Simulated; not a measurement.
**Phonons of HfAgGe in the AlB2 type**

Question: is the lattice of HfAgGe in the AlB2 type stable, and if so, what are its coupling constant and resistivity?

Main program and level: unnamed code; DFT LDA, scalar-relativistic, plane waves, PAW; PAW set soft_1.

The structure was built from a prototype and need not be the compound's stable phase.

## Step 1: The structure

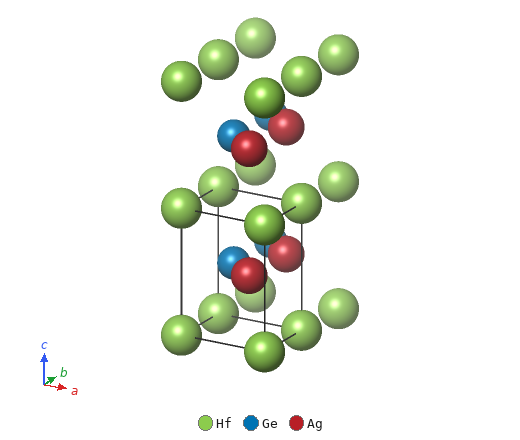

Start, viewed slightly off an axis; hafnium green, germanium blue, silver red. 1×2×2 cells are drawn. Some periodic images of atoms are drawn too.

## Step 2: Rough relaxation

Large forces or a large pressure at the start call for a first relaxation with loose thresholds.

Input file input.yaml:

```yaml
crystal:
  lattice:
    - [4.08862, 0.0, 0.0]
    - [-2.04431, 3.54085, 0.0]
    - [0.0, 0.0, 4.29305]
  atoms:
    - { symbol: Hf, position: [0.0, 0.0, 0.0] }
    - { symbol: Ge, position: [0.33333333, 0.66666667, 0.5] }
    - { symbol: Ag, position: [0.66666667, 0.33333333, 0.5] }
kpoints:
  mp_grid: { grid: [6, 6, 6] }
hamiltonian:
  xc: lda
  pseudopotentials: { kind: paw, paw: { folder: soft_1 }, xc_functional: pbe }
scf:
  occupations: { method: gaussian, width: 0.1 }
output:
  forces: true
  stress: true
  eigenvalues: true
relax:
  adjacent_minimum: "off"
  f_tol: 0.05
  max_steps: 80
  cell: { stress_tol: 0.5 }
```

On the command line:

```
dft run input.yaml --threads 4 --pin off --max-ram 12288MiB --backend cpu --events-out ev --progress --plain --runs-dir out
```

Numbers of over 12 decimals in the logs are rounded to 6 here.

What it wrote:

```text
The last accepted step is kept in <dir> (removed where the run ends without a failure and the disk answers)
Engine: dft, x86_64-unknown-linux-gnu
Pseudopotentials: kind: paw
Pseudopotential: Hf, paw, valence charge 26, recommended cutoff 420 eV (normal), soft_1/Hf.paw
Pseudopotential: Ge, paw, valence charge 14, recommended cutoff 420 eV (normal), soft_1/Ge.paw
Pseudopotential: Ag, paw, valence charge 19, recommended cutoff 420 eV (normal), soft_1/Ag.paw
Functional definition: SPW92
  exchange = slater_x
  correlation = pw_c
Crystal: 3 atoms, lattice volume = 62.151 Å³
Basis set: ecut = 420 eV, 1203 PW (Γ)
Bands: 36, of which v1, the nominal top of the filled ones, is band 30 counted from 1 (29 counted from 0)
Symmetry: 12 space group operations
Space group: P-6m2 (ITA 187), of the structure as read, at distance tolerance 4.0e-5 Å
k-points: 28 of 216 (time reversal used)
Non-local potential: Hf, projectors of the file, l = 0: 3, l = 1: 2, l = 2: 2, l = 3: 3
Non-local potential: Ge, projectors of the file, l = 0: 2, l = 1: 2, l = 2: 3, l = 3: 1
Non-local potential: Ag, projectors of the file, l = 0: 3, l = 1: 2, l = 2: 2, l = 3: 1
PAW form: soft (Blöchl's): semilocal exchange-correlation on the pseudo side does not see the compensation charge
PAW frozen core: Hf, regenerated for the run's functional, and the local potential with it (the file was generated under x = pbe(κ = 0.804, μ = 0.219515), c = pbe(β = 0.066725))
PAW frozen core: Ge, regenerated for the run's functional, and the local potential with it (the file was generated under x = pbe(κ = 0.804, μ = 0.219515), c = pbe(β = 0.066725))
PAW frozen core: Ag, regenerated for the run's functional, and the local potential with it (the file was generated under x = pbe(κ = 0.804, μ = 0.219515), c = pbe(β = 0.066725))
PAW one-centre angular grid: Hf, 590 points (default); XC on 64 Gauss nodes
PAW one-centre angular grid: Ge, 590 points (default); XC on 64 Gauss nodes
PAW one-centre angular grid: Ag, 590 points (default); XC on 64 Gauss nodes
Initial density: superposition of atomic densities (chi_scale 0.1, normalization cell, long waves kept (reshape's long-wave potential 0.00 eV rms))
Initial wavefunctions: pseudopotential atomic-orbital guess
Functional: x = slater, c = lda
SCF iter   1: F=—  HF=-27155.787931 eV  |F-HF|=—  |Δ(HF+E_count)|=         —  Δρ=1.92e-1  dr2=3.64e1  ethr=3.10e-3  ⟨swp⟩=4.9  Hψ=3260  notcnv=0
preconditioner: auto → Kerker (q_TF=auto, 2.705 Å⁻¹)  [metal: Δε(μ)=0.009 eV  Ē_g=14.521 eV  σ=0.100 eV  W_gap=0.05  n_scr=20 (ndim 8)  ℏωp=30.9 eV  f_vac=0.000  D(μ)=4.38/eV (n_scr^D=58)]
SCF iter   2: F=—  HF=-27152.565316 eV  |F-HF|=—  |Δ(HF+E_count)|=    3.22e0  Δρ=9.18e-2  dr2=9.84e0  ethr=3.10e-3  ⟨swp⟩=2.0  Hψ=2142  notcnv=0  defer=42
SCF iter   3: F=—  HF=-27151.262048 eV  |F-HF|=—  |Δ(HF+E_count)|=    1.30e0  Δρ=2.98e-2  dr2=1.39e0  ethr=3.10e-3  ⟨swp⟩=2.1  Hψ=1689  notcnv=0  defer=40
SCF iter   4: F=—  HF=-27151.033078 eV  |F-HF|=—  |Δ(HF+E_count)|=   2.29e-1  Δρ=1.52e-2  dr2=3.38e-1  ethr=2.35e-3  ⟨swp⟩=2.0  Hψ=1836  notcnv=0  defer=40
SCF iter   5: F=—  HF=-27150.953997 eV  |F-HF|=—  |Δ(HF+E_count)|=   7.91e-2  Δρ=5.05e-3  dr2=2.40e-2  ethr=5.73e-4  ⟨swp⟩=2.0  Hψ=1571  notcnv=0  defer=40
SCF iter   6: F=—  HF=-27150.944833 eV  |F-HF|=—  |Δ(HF+E_count)|=   9.16e-3  Δρ=1.68e-3  dr2=1.45e-3  ethr=4.08e-5  ⟨swp⟩=2.0  Hψ=1892  notcnv=0  defer=37
SCF iter   7: F=—  HF=-27150.942795 eV  |F-HF|=—  |Δ(HF+E_count)|=   2.04e-3  Δρ=7.74e-4  dr2=4.06e-4  ethr=2.46e-6  ⟨swp⟩=2.0  Hψ=1767  notcnv=0  defer=37
SCF iter   8: F=—  HF=-27150.942700 eV  |F-HF|=—  |Δ(HF+E_count)|=   9.43e-5  Δρ=2.48e-4  dr2=6.73e-5  ethr=6.87e-7  ⟨swp⟩=2.0  Hψ=1570  notcnv=0  defer=37
SCF iter   9: F=—  HF=-27150.942707 eV  |F-HF|=—  |Δ(HF+E_count)|=   6.78e-6  Δρ=8.34e-5  dr2=7.71e-6  ethr=1.14e-7  ⟨swp⟩=2.0  Hψ=1771  notcnv=0  defer=37
SCF iter  10: F=—  HF=-27150.942705 eV  |F-HF|=—  |Δ(HF+E_count)|=   2.21e-6  Δρ=2.54e-5  dr2=6.30e-7  ethr=1.31e-8  ⟨swp⟩=2.0  Hψ=1769  notcnv=0  defer=37
SCF iter  11: F=—  HF=-27150.942705 eV  |F-HF|=—  |Δ(HF+E_count)|=   6.00e-8  Δρ=1.28e-5  dr2=1.05e-7  ethr=1.69e-10  ⟨swp⟩=10.4  Hψ=4379  notcnv=0
SCF iter  12: F=-27150.942705 eV  HF=-27150.942705 eV  |F-HF|=4.23e-9  |Δ(HF+E_count)|=   3.39e-8  Δρ=3.07e-6  dr2=5.93e-9  ethr=1.69e-10  ⟨swp⟩=4.3  Hψ=3476  notcnv=0
SCF 1 converged in 12 iterations: F = -27150.942705 eV  dr2 = 5.93e-9
  greatest PAW one-centre occupation: 1.001 electrons in one spin orbital (limit 2), on the Ag atom at site 2 (counted from 0), in its partial waves of l = 0
relax step   1: F+E_penalty+E_count = -27150.94270470 eV  Δ(F+E_penalty+E_count) = +0.000e0 eV  max|allowed force component| = 2.097e-16 eV/Å  Δτ_max = 0.0000 Å  P = -10.099 GPa  Ω = 62.151 Å³  (12 SCF iters, dr2 threshold 1.00e-7 eV, accepted)
Crystal: 3 atoms, lattice volume = 58.770 Å³
Basis set: ecut = 420 eV, 1177 PW (Γ)
Initial density: handed on by an earlier stage of this run
Initial wavefunctions: those handed on with the density
iter 1 solved again at ethr=1.81e-4 eV; its pass at ethr=3.10e-3 eV (dr2=1.07e-1 eV) is discarded
SCF iter   1: F=—  HF=-27151.395463 eV  |F-HF|=—  |Δ(HF+E_count)|=         —  Δρ=9.85e-3  dr2=1.07e-1  ethr=1.81e-4  ⟨swp⟩=2.0  Hψ=5490  notcnv=0
preconditioner: auto → Resta (q_TF=auto, 2.730 Å⁻¹)  ε∞=4.7  [insulator: Δε(μ)=0.151 eV  Ē_g=17.647 eV  σ=0.100 eV  W_gap=0.69  n_scr=20 (ndim 8)  ℏωp=33.9 eV  f_vac=0.000  D(μ)=1.24/eV (n_scr^D=8)  ε∞_Penn≈4.7]
SCF iter   2: F=—  HF=-27151.372824 eV  |F-HF|=—  |Δ(HF+E_count)|=   2.26e-2  Δρ=3.61e-3  dr2=4.02e-3  ethr=1.81e-4  ⟨swp⟩=2.0  Hψ=1498  notcnv=0
SCF iter   3: F=—  HF=-27151.371912 eV  |F-HF|=—  |Δ(HF+E_count)|=   9.12e-4  Δρ=1.66e-3  dr2=1.11e-3  ethr=6.81e-6  ⟨swp⟩=2.0  Hψ=1662  notcnv=0
SCF iter   4: F=—  HF=-27151.371644 eV  |F-HF|=—  |Δ(HF+E_count)|=   2.68e-4  Δρ=3.93e-4  dr2=8.62e-5  ethr=1.89e-6  ⟨swp⟩=2.0  Hψ=1760  notcnv=0
SCF iter   5: F=—  HF=-27151.371621 eV  |F-HF|=—  |Δ(HF+E_count)|=   2.31e-5  Δρ=1.44e-4  dr2=6.28e-6  ethr=1.46e-7  ⟨swp⟩=2.2  Hψ=1880  notcnv=0
SCF iter   6: F=—  HF=-27151.371615 eV  |F-HF|=—  |Δ(HF+E_count)|=   5.81e-6  Δρ=7.52e-5  dr2=2.47e-6  ethr=1.06e-8  ⟨swp⟩=3.0  Hψ=2261  notcnv=0
SCF iter   7: F=-27151.371615 eV  HF=-27151.371615 eV  |F-HF|=1.29e-7  |Δ(HF+E_count)|=   7.12e-7  Δρ=1.80e-5  dr2=1.34e-7  ethr=5.08e-10  ⟨swp⟩=8.7  Hψ=6191  notcnv=0
SCF 2 converged in 7 iterations: F = -27151.371615 eV  dr2 = 1.34e-7
[...]
SCF iter   4: F=—  HF=-27151.692925 eV  |F-HF|=—  |Δ(HF+E_count)|=   3.12e-4  Δρ=7.15e-4  dr2=3.32e-4  ethr=2.81e-6  ⟨swp⟩=2.2  Hψ=1879  notcnv=0
SCF iter   5: F=—  HF=-27151.692749 eV  |F-HF|=—  |Δ(HF+E_count)|=   1.76e-4  Δρ=2.12e-4  dr2=4.37e-5  ethr=5.63e-7  ⟨swp⟩=3.0  Hψ=2155  notcnv=0
SCF iter   6: F=—  HF=-27151.692743 eV  |F-HF|=—  |Δ(HF+E_count)|=   5.80e-6  Δρ=2.27e-4  dr2=2.64e-5  ethr=7.41e-8  ⟨swp⟩=3.2  Hψ=2406  notcnv=0
SCF iter   7: F=—  HF=-27151.692734 eV  |F-HF|=—  |Δ(HF+E_count)|=   9.33e-6  Δρ=5.24e-5  dr2=1.91e-6  ethr=4.47e-8  ⟨swp⟩=2.1  Hψ=1710  notcnv=0
SCF iter   8: F=—  HF=-27151.692733 eV  |F-HF|=—  |Δ(HF+E_count)|=   6.96e-7  Δρ=2.98e-5  dr2=6.80e-7  ethr=3.24e-9  ⟨swp⟩=2.6  Hψ=1865  notcnv=0
SCF iter   9: F=-27151.692733 eV  HF=-27151.692733 eV  |F-HF|=3.50e-8  |Δ(HF+E_count)|=   2.06e-7  Δρ=1.10e-5  dr2=6.71e-8  ethr=5.08e-10  ⟨swp⟩=9.0  Hψ=5960  notcnv=0
SCF 3 converged in 9 iterations: F = -27151.692733 eV  dr2 = 6.71e-8
relax step   3: F+E_penalty+E_count = -27151.69273284 eV  Δ(F+E_penalty+E_count) = -3.211e-1 eV  max|allowed force component| = 3.516e-16 eV/Å  Δτ_max = 0.0000 Å  P = -3.650 GPa  Ω = 55.966 Å³  energy of the carried Pulay correction = +1.742e-3 eV  (9 SCF iters, dr2 threshold 3.00e-7 eV, accepted)
[...]
relax step   4: F+E_penalty+E_count = -27151.89021382 eV  Δ(F+E_penalty+E_count) = -1.975e-1 eV  max|allowed force component| = 1.295e-16 eV/Å  Δτ_max = 0.0000 Å  P = -0.496 GPa  Ω = 53.622 Å³  energy of the carried Pulay correction = +2.438e-3 eV  (9 SCF iters, dr2 threshold 3.00e-7 eV, accepted)
[...]
relax step   5: F+E_penalty+E_count = -27152.04240928 eV  Δ(F+E_penalty+E_count) = -1.522e-1 eV  max|allowed force component| = 2.652e-16 eV/Å  Δτ_max = 0.0000 Å  P = +1.041 GPa  Ω = 52.100 Å³  energy of the carried Pulay correction = +2.879e-3 eV  (9 SCF iters, dr2 threshold 3.00e-7 eV, accepted)
[...]
relax step   6: F+E_penalty+E_count = -27152.17386043 eV  Δ(F+E_penalty+E_count) = -1.315e-1 eV  max|allowed force component| = 4.564e-16 eV/Å  Δτ_max = 0.0000 Å  P = +2.080 GPa  Ω = 50.819 Å³  energy of the carried Pulay correction = +3.251e-3 eV  (9 SCF iters, dr2 threshold 3.00e-7 eV, accepted)
[...]
relax step   7: F+E_penalty+E_count = -27152.20719417 eV  Δ(F+E_penalty+E_count) = -3.333e-2 eV  max|allowed force component| = 3.701e-17 eV/Å  Δτ_max = 0.0000 Å  P = -0.420 GPa  Ω = 51.167 Å³  energy of the carried Pulay correction = +3.088e-3 eV  (9 SCF iters, dr2 threshold 3.00e-7 eV, accepted)
[...]
relax step   8: F+E_penalty+E_count = -27152.20965183 eV  Δ(F+E_penalty+E_count) = -2.458e-3 eV  max|allowed force component| = 1.665e-16 eV/Å  Δτ_max = 0.0000 Å  P = +0.556 GPa  Ω = 50.678 Å³  energy of the carried Pulay correction = +3.242e-3 eV  (9 SCF iters, dr2 threshold 3.00e-7 eV, accepted)
[...]
relax step   9: F+E_penalty+E_count = -27152.21022026 eV  Δ(F+E_penalty+E_count) = -5.684e-4 eV  max|allowed force component| = 6.785e-17 eV/Å  Δτ_max = 0.0000 Å  P = +0.087 GPa  Ω = 50.788 Å³  energy of the carried Pulay correction = +3.197e-3 eV  (7 SCF iters, dr2 threshold 3.00e-7 eV, accepted)
Initial wavefunctions: pseudopotential atomic-orbital guess (no wavefunctions were taken with the density)
iter 1 solved again at ethr=1.25e-8 eV; its pass at ethr=3.10e-3 eV (dr2=7.40e-6 eV) is discarded
SCF iter   1: F=—  HF=-27152.210455 eV  |F-HF|=—  |Δ(HF+E_count)|=         —  Δρ=4.02e-4  dr2=3.09e-6  ethr=1.25e-8  ⟨swp⟩=3.4  Hψ=6514  notcnv=0
preconditioner: auto → Kerker (q_TF=auto, 2.797 Å⁻¹)  [metal: Δε(μ)=0.021 eV  Ē_g=18.087 eV  σ=0.100 eV  W_gap=0.12  n_scr=20 (ndim 8)  ℏωp=36.5 eV  f_vac=0.000  D(μ)=2.55/eV (n_scr^D=26)]
SCF iter   2: F=—  HF=-27152.210479 eV  |F-HF|=—  |Δ(HF+E_count)|=   2.46e-5  Δρ=2.09e-4  dr2=1.18e-6  ethr=5.24e-9  ⟨swp⟩=2.0  Hψ=1542  notcnv=0
SCF iter   3: F=—  HF=-27152.210487 eV  |F-HF|=—  |Δ(HF+E_count)|=   7.44e-6  Δρ=8.37e-5  dr2=1.87e-7  ethr=1.99e-9  ⟨swp⟩=2.0  Hψ=1349  notcnv=0
SCF iter   4: F=—  HF=-27152.210488 eV  |F-HF|=—  |Δ(HF+E_count)|=   1.36e-6  Δρ=4.76e-6  dr2=6.63e-9  ethr=3.17e-10  ⟨swp⟩=2.2  Hψ=1463  notcnv=0
SCF iter   5: F=-27152.210488 eV  HF=-27152.210488 eV  |F-HF|=9.39e-10  |Δ(HF+E_count)|=   1.22e-9  Δρ=2.27e-6  dr2=1.22e-9  ethr=5.08e-12  ⟨swp⟩=4.7  Hψ=3816  notcnv=0
SCF 10 converged in 5 iterations: F = -27152.210488 eV  dr2 = 1.22e-9
relax step  10: F+E_penalty+E_count = -27152.21048814 eV  Δ(F+E_penalty+E_count) = -2.679e-4 eV  max|allowed force component| = 9.252e-17 eV/Å  Δτ_max = 0.0000 Å  P = +0.100 GPa  Ω = 50.788 Å³  stress off target by 1.49e-1 GPa  SCF on the basis re-selected at this cell (its energy is not comparable with the rows above)  (5 SCF iters)
basis re-selected at this cell: Δ(F+E_penalty+E_count) = -2.679e-4 eV, ΔP = +0.013 GPa vs the last step (what re-selecting the basis moved, of the pressure what is left beyond the Pulay correction that the steps carried, after the strain that the cell walked since its last selection, with what the two solves' SCF thresholds leave and, on support functions, any second-order correction that the steps lacked; it is no measure of the basis error at this ecutwfc). The dense FFT grid was sized anew with the basis: this SCF ran on 30×30×24 points, the steps before it on 30×30×30, so part of this shift can come from that change (see relax.cell in the input reference). [rest of the remark cut]
SCF converged after 5 iterations
Free energy (F): -27152.210488 eV
Harris-Foulkes:  -27152.210488 eV  (|F-HF|=9.39e-10)
Internal energy: -27152.197750 eV  (E = F + TS)
E sigma→0 (E₀):  -27152.204119 eV
Entropy (-TS):   -0.012738 eV (-4.246 meV/atom)
Fermi energy:    18.561332 eV
--- Per-component energies (eV) ---
  E_band       = -271.729113
  E_kinetic    = 972.415590
  E_local      = -9961.944042  (includes V_loc(G=0)·N_el)
  E_nonlocal   = 331.122362
  E_hartree    = 4885.591584
  E_xc         = -496.734935
  E_vxc        = -525.575666  (∫ρ·V_xc dr)
  E_paw        = -13209.905934  (= ΣΔE_a)
  E_vpaw       = -858.931276  (= ΣTr[D̂ρ^β])
  E_aug_tail   = 0.000457  (compensation charges beyond the density's cutoff)
  E_ewald      = -9677.833055
  E_core_change = 5.090222  (= ΣΔE_core)
  E_smearing   = -0.012738  (= −TS)
  E_closure    = 0.000000  (closes the sum)
  Σ components = -27152.210488   (vs F -27152.210488, Δ=0.00e0)
--- Forces (eV/Å), atoms counted from 1 ---
  atom   1  Hf     0.00000000    -0.00000000    -0.00000000
  atom   2  Ge     0.00000000    -0.00000000    -0.00000000
  atom   3  Ag     0.00000000     0.00000000     0.00000000
  max |Σ_I F_I| component: 5.55e-17 eV/Å
--- Stress (GPa, compression-positive) ---
        0.149301       0.000000       0.000000
        0.000000       0.149301       0.000000
        0.000000       0.000000       0.001509
  P = ⅓ Tr σ = 0.1000 GPa (1.000 kbar)
--- Band table (eV; the first three rows and the last of 28) ---
  k-point 0: bands = [... 26 lower, 15.9550, 15.9550, 16.4520, 19.1397, 21.6879, 21.6879, 21.8772, 21.8772, ... 2 higher]
  k-point 1: bands = [... 26 lower, 16.5188, 16.5188, 17.2171, 18.4826, 19.8471, 19.8471, 20.5505, 23.9191, ... 2 higher]
  k-point 2: bands = [... 26 lower, 15.4828, 17.9274, 17.9274, 18.6093, 18.6093, 19.5833, 21.6626, 22.2953, ... 2 higher]
  k-point 27: bands = [... 26 lower, 15.1410, 15.3068, 16.2287, 17.3152, 20.0868, 20.7211, 21.4876, 22.2347, ... 2 higher]
--- Relaxed structure (9 steps of the walk, 9 accepted, 1 SCFs on fresh bases) ---
  F+E_penalty+E_count = -27152.21048814 eV   max|allowed force component| = 9.252e-17 eV/Å   (the final SCF, on the basis selected at the relaxed cell)
  cell:  # Å, volume = 50.7880 Å³
    - [4.362473, 0, 0]
    - [-2.181237, 3.778013, -1.4101488600650457e-17]
    - [0, -1.709713939065058e-17, 3.081521]
  atoms:
    - { symbol: Hf, position: [0, 0, 0] }
    - { symbol: Ge, position: [0.333333, 0.666667, 0.5] }
    - { symbol: Ag, position: [0.666667, 0.333333, 0.5] }
```

It took 8.3 s on 4 threads of AMD EPYC 9B45 (Zen 5), shared host; peak memory 0.52 GiB; 29 s of CPU time.

The steps of the relaxation:

```csv
step,energy less that of the first step (eV),largest force component (eV/Å),pressure (GPa),volume (Å³)
1,0.0000,0.0000,-10.10,62.15
2,-0.4289,0.0000,-6.92,58.77
3,-0.7500,0.0000,-3.65,55.97
4,-0.9475,0.0000,-0.50,53.62
5,-1.0997,0.0000,1.04,52.10
6,-1.2312,0.0000,2.08,50.82
7,-1.2645,0.0000,-0.42,51.17
8,-1.2669,0.0000,0.56,50.68
9,-1.2675,0.0000,0.09,50.79
10*,-1.2678,0.0000,0.10,50.79
```

Relaxation steps marked * repeat the geometry before them on a plane-wave basis chosen anew for their cell, so energy and pressure can jump there.

Forces are held to the 12 operations that the run works with; a distortion that breaks them can't arise in this run.

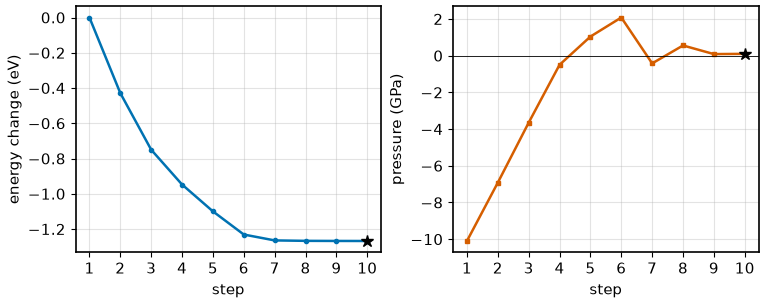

Energy and pressure along the relaxation. Stars mark steps on a basis chosen anew.

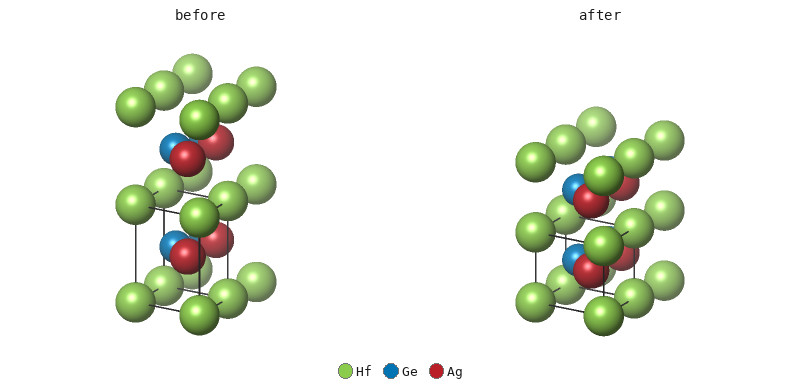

Before and after, at one scale.

```csv
cell as run,before,after,change
a (Å),4.089,4.362,+6.7 %
b (Å),4.089,4.362,+6.7 %
c (Å),4.293,3.082,-28.2 %
volume (Å³/atom),20.72,16.93,-18.3 %
```

Final coordinates:

```
Hf Ge Ag
1.0
     4.36247    0.00000    0.00000
    -2.18124    3.77801    0.00000
     0.00000    0.00000    3.08152
Hf Ge Ag
1 1 1
Direct
  0.00000 0.00000 0.00000
  0.33333 0.66667 0.50000
  0.66667 0.33333 0.50000
```

Numbers from this step:

* pressure: 0.1000 GPa
* volume per atom: 16.93 Å³/atom
* metallic on mesh: yes
* gap on the k-mesh: 0 eV

The largest force is now zero by symmetry and the largest stress component 0.15 GPa.

## Step 3: Relaxing cell and atoms

Lattice constant and positions set the bands and the force constants, so the cell is relaxed first.

input.yaml, the sections that differ from step 2:

```yaml
crystal:
  lattice:
    - [4.3624733854, 0.0, 0.0]
    - [-2.1812366927, 3.7780127751, 0.0]
    - [0.0, 0.0, 3.0815207502]
  atoms:
    - { symbol: Hf, position: [0.0, 0.0, 0.0] }
    - { symbol: Ge, position: [0.3333333333, 0.6666666667, 0.5] }
    - { symbol: Ag, position: [0.6666666667, 0.3333333333, 0.5] }
kpoints:
  mp_grid: { grid: [9, 9, 10] }
relax:
  adjacent_minimum: "off"
  f_tol: 0.005
  max_steps: 80
  cell: { stress_tol: 0.05 }
# hamiltonian, scf, output: as in step 2
```

What it wrote:

```text
[the first part of the log is left out]
  E_paw        = -13209.928194  (= ΣΔE_a)
  E_vpaw       = -858.983258  (= ΣTr[D̂ρ^β])
  E_aug_tail   = 0.000458  (compensation charges beyond the density's cutoff)
  E_ewald      = -9675.595293
  E_core_change = 5.090222  (= ΣΔE_core)
  E_smearing   = -0.009039  (= −TS)
  E_closure    = -0.000000  (closes the sum)
  Σ components = -27152.255913   (vs F -27152.255913, Δ=0.00e0)
[...]
--- Stress (GPa, compression-positive) ---
        0.004615      -0.000000      -0.000000
       -0.000000       0.004615       0.000000
       -0.000000       0.000000      -0.001979
  P = ⅓ Tr σ = 0.0024 GPa (0.024 kbar)
--- Band table (eV; the first three rows and the last of 72) ---
[...]
--- Relaxed structure (4 steps of the walk, 4 accepted, 1 SCFs on fresh bases) ---
[...]
cell:  # Å, volume = 50.8164 Å³
    - [4.358751, 0.0, 0.0]
    - [-2.179376, 3.774789, 0.0]
    - [0.0, 0.0, 3.088508]
  atoms:
    - { symbol: Hf, position: [0, 0, 0.0] }
    - { symbol: Ge, position: [0.333333, 0.666667, 0.500000] }
    - { symbol: Ag, position: [0.666667, 0.333333, 0.500000] }
```

It took 6.4 s on 4 threads; peak memory 0.56 GiB; 23 s of CPU time.

Step by step:

```csv
step,energy less that of the first step (eV),largest force component (eV/Å),pressure (GPa),volume (Å³)
1,0.0000,0.0000,0.03,50.79
2,0.0000,0.0000,-0.26,50.91
3,-0.0001,0.0000,0.06,50.80
4,-0.0001,0.0000,0.00,50.82
5,-0.0001,0.0000,0.00,50.82
```

The log counts 1 steps on a newly chosen plane-wave basis, not all of them marked here; energy and pressure can jump at such steps.

```csv
"conventional cell, symmetrised",before,after,change
a (Å),4.362,4.359,-0.1 %
b (Å),4.362,4.359,-0.1 %
c (Å),3.082,3.089,+0.2 %
volume (Å³/atom),16.93,16.94,+0.1 %
```

Final coordinates:

```xyz
3
Lattice="4.3588 0.0000 0.0000 -2.1794 3.7748 0.0000 0.0000 0.0000 3.0885" Properties=species:S:1:pos:R:3 pbc="T T T"
Hf    0.0000    0.0000    0.0000
Ge    0.0000    2.5165    1.5443
Ag    2.1794    1.2583    1.5443
```

Numbers from this step:

```yaml
pressure: 0.002417 GPa
volume_per_atom: 16.94 Å³/atom
```

The largest force is now zero by symmetry and the largest stress component 0.0046 GPa.

(Part 1 of 2 ends here.)

[Logs are printed without paths, hosts, clocks, repeated set-up lines and the standing remarks that a program may print on its own settings, such as how far it seeks lower states.]

[Hosts, paths, dates, database ids (printed as entryN), source tags and the programs' standing remarks are cut or masked in the printed files.]
